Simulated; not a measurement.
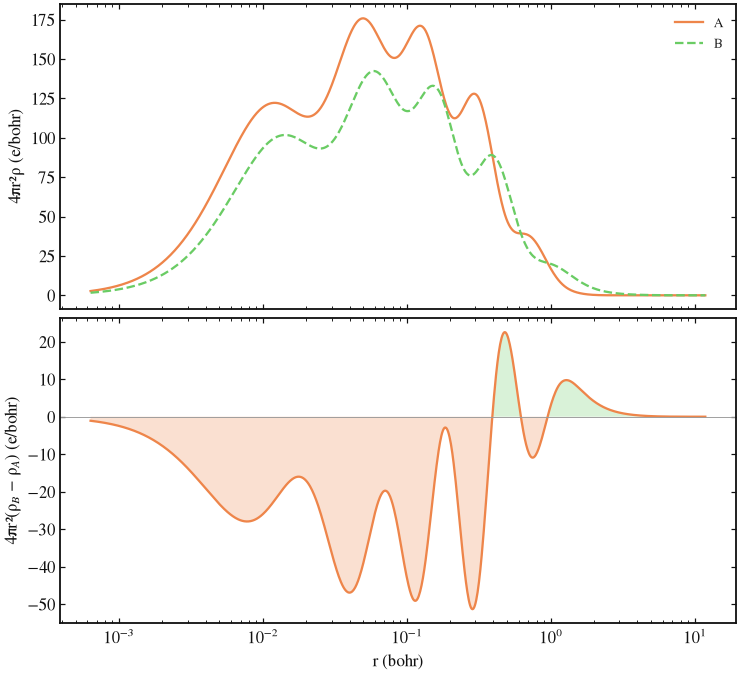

Two nuclei with the same 79 electrons, [Xe] 4f14 5d10 6s1 (high spin), were computed: Au; Pu¹⁵⁺. Level of theory: non-relativistic Kohn-Sham, exchange-only PBE, spin-polarised, spherical densities, point nucleus. Computed with the in-house radial solver.

The plot shows both radial densities and the radial density of run B less that of run A; on the logarithmic r axis, areas aren't charges.

Which run is A and which is B? Where does the charge move?

Answer. A is Pu¹⁵⁺; B is Au. B holds 14 electrons more than A where the difference is positive (most at r = 0.48 bohr) and 14 electrons fewer where it is negative (most at r = 0.29 bohr), with no net change. The larger nuclear charge draws every shell in.

Time and hardware: of two timed runs behind this, the shorter took 0.4 s of wall time and the longer 0.42 s, on one thread (processor not recorded).
